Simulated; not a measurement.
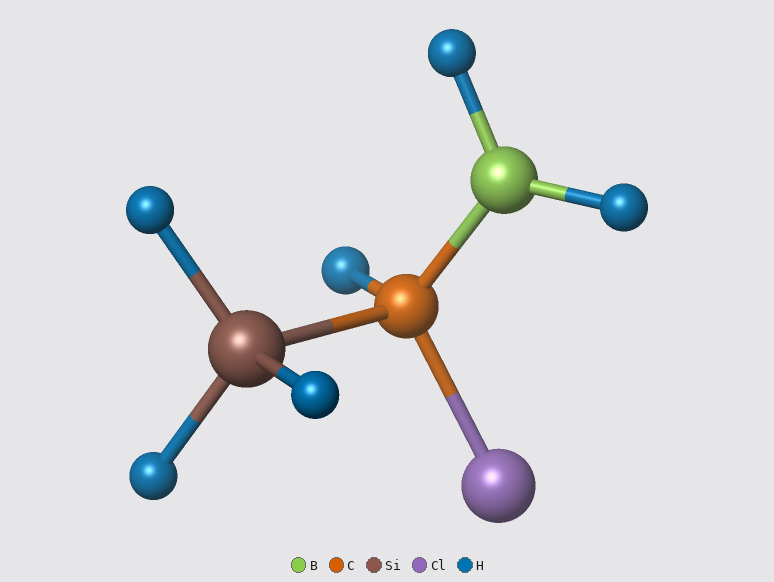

The picture shows a molecular structure as a ball-and-stick model.

**Which formula does it have?**

CH6BClSi, 10 atoms: 1 carbon, 6 hydrogen, 1 boron, 1 chlorine and 1 silicon.

**Write the SMILES.**

B[C@H]([SiH3])Cl

**Count the bonded pairs by element.**

3 Si–H, 2 B–H, 1 C–B, 1 C–Si, 1 C–Cl, 1 C–H.

**What is the point group of this geometry?**

C1.

**Name some functional groups or characteristic bonds that it holds.**

Among them: C–Cl bond, Si–H bond, B–H bond.

More results for the same structure follow; atom numbers are the same in all pictures, views and colours differ. The geometry was computed by an optimisation with PBE0-D4/def2-TZVP.

## Shape

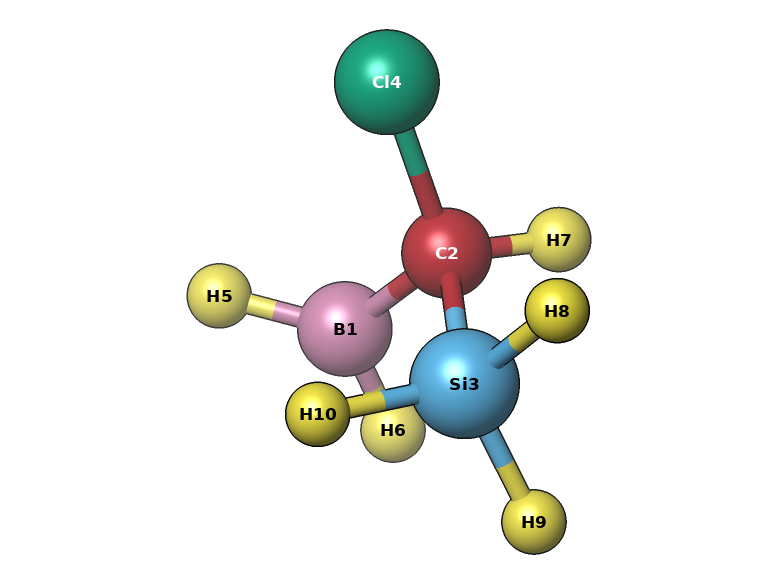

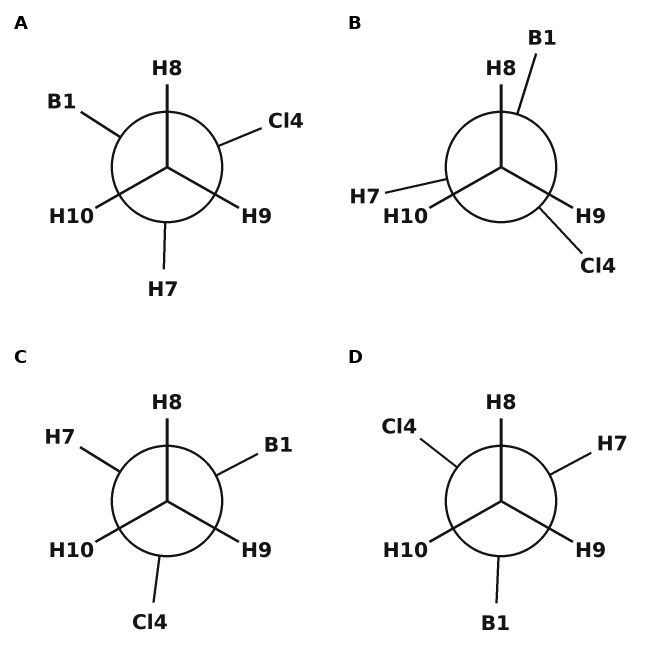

Depth is shown by fading: the farther an atom, the more it takes the colour of the background. Bonds that would overlap in a projection are set slightly apart.

**Which Newman projection shows the view along Si3–C2, with Si3 in front?**

D. The torsion angle H8–Si3–C2–Cl4 is −52°, synclinal (gauche).

## Vibrations

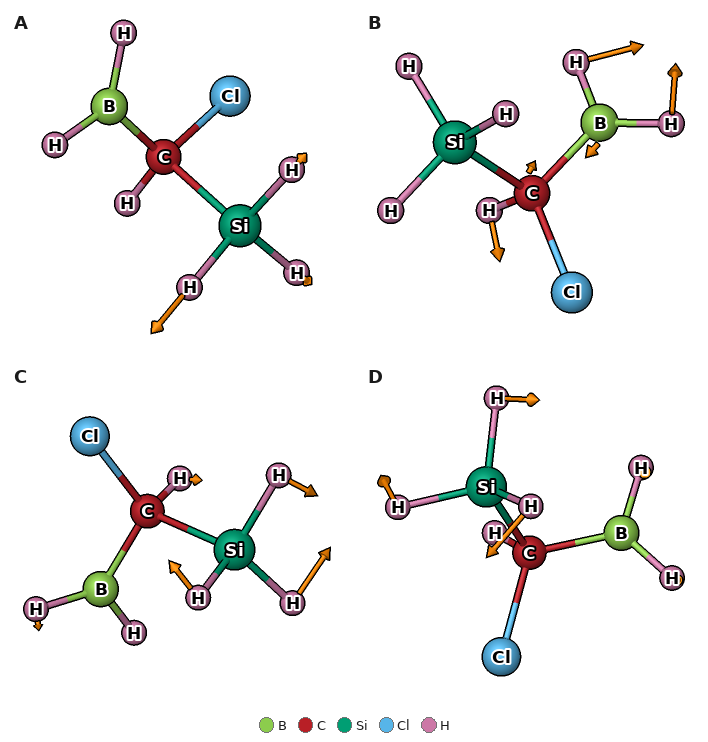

4 normal modes of one molecule or complex, as arrows. Harmonic vibrations computed with RKS PBE0-D4/def2-TZVP at a stationary point of the same level.

**Match the panels to the wavenumbers 108 cm⁻¹, 938 cm⁻¹, 1256 cm⁻¹, 2232 cm⁻¹.**

A: 2232 cm⁻¹, Si–H stretching
B: 1256 cm⁻¹
C: 938 cm⁻¹, H–Si–H bending
D: 108 cm⁻¹, a torsion or out-of-plane motion in which bond lengths and bond angles hardly change

## Dipole moment

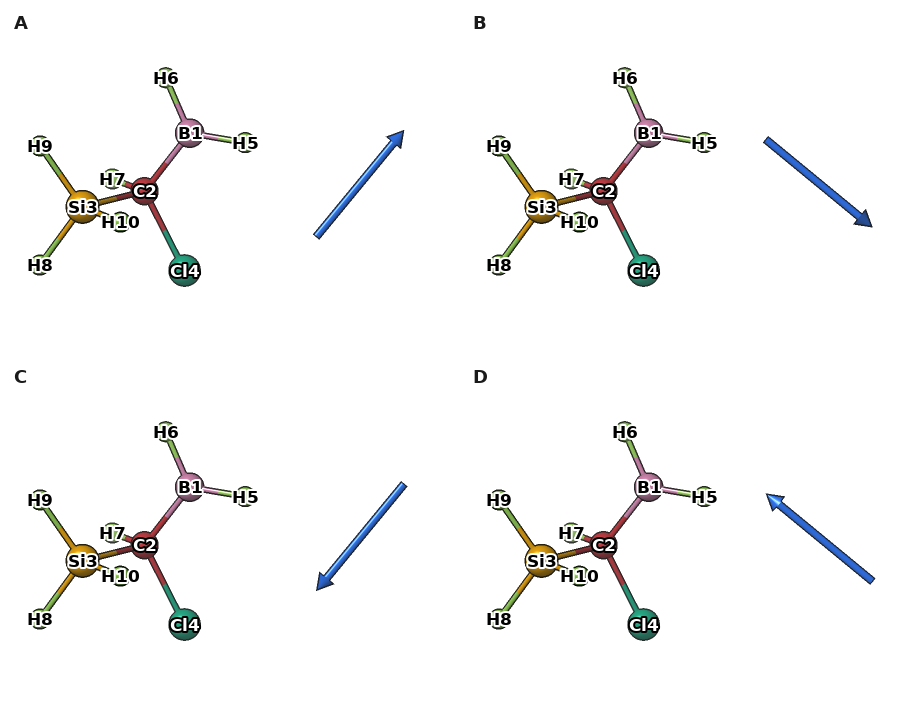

The same molecule four times, each with an arrow. Level of theory: RKS B3LYP-D4/def2-TZVPP.

**Which arrow points along the dipole moment, from the negative to the positive end?**

D. The dipole moment is 1.52 D; it points from the side of Cl4 to the side of H9 (the outermost atoms at the two ends).

## Electronic properties

Method: RKS r2SCANh-D4/def2-TZVPP.

Predict the main results.

- HOMO energy (Kohn–Sham orbital): −7.50 eV
- LUMO energy (Kohn–Sham orbital): −2.09 eV
- HOMO–LUMO gap: 5.40 eV
- dispersion correction: −5.5 kJ/mol

## Thermal motion

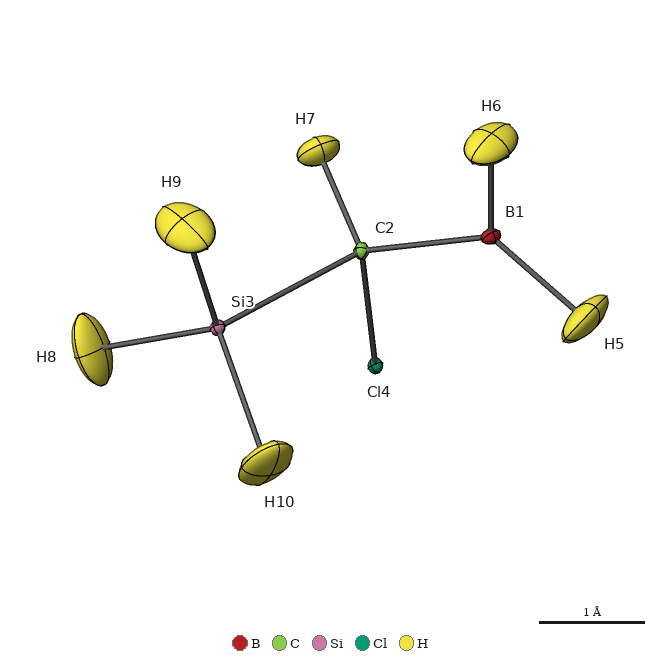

Displacement ellipsoids at the 50 % level, from the internal vibrations of the free molecule (harmonic, no overall translation or rotation; no half-axis is drawn under 0.075 Å). Vibrations computed with RKS PBE0-D4/def2-TZVP. Temperature: 0 K (zero-point motion alone).

List U_eq and the three principal root-mean-square amplitudes for each kind of atom.

| atom | U_eq (Å²) | rms amplitudes (Å) |
| --- | --- | --- |
| B1 | 0.0025 | 0.029, 0.049, 0.065 |
| C2 | 0.0022 | 0.042, 0.043, 0.053 |
| Si3 | 0.00081 | 0.013, 0.028, 0.038 |
| Cl4 | 0.00058 | 0.011, 0.021, 0.035 |
| H5 | 0.0262 | 0.084, 0.153, 0.220 |
| H6 | 0.0223 | 0.090, 0.142, 0.197 |
| H7 | 0.0139 | 0.086, 0.123, 0.138 |
| H8 | 0.0292 | 0.089, 0.162, 0.231 |
| H9 | 0.0282 | 0.091, 0.158, 0.226 |
| H10 | 0.0319 | 0.085, 0.164, 0.248 |

Wall-clock times with 10 atoms in the input: r2SCANh-D4/def2-TZVPP single point, 11 s; B3LYP-D4/def2-TZVPP single point, 13 s; PBE0-D4/def2-TZVP relaxation, 69 s; PBE0-D4/def2-TZVP vibrational analysis, 4.4 min. They ran on 2 threads of Intel Xeon Platinum 8259CL. Launch command: `dft run in.yaml --threads 2 --pin off --events-out ev --progress --plain --max-ram 4352MiB`. This isn't a like-for-like benchmark. The hosts were shared, so the times are rough. The program was a development build.
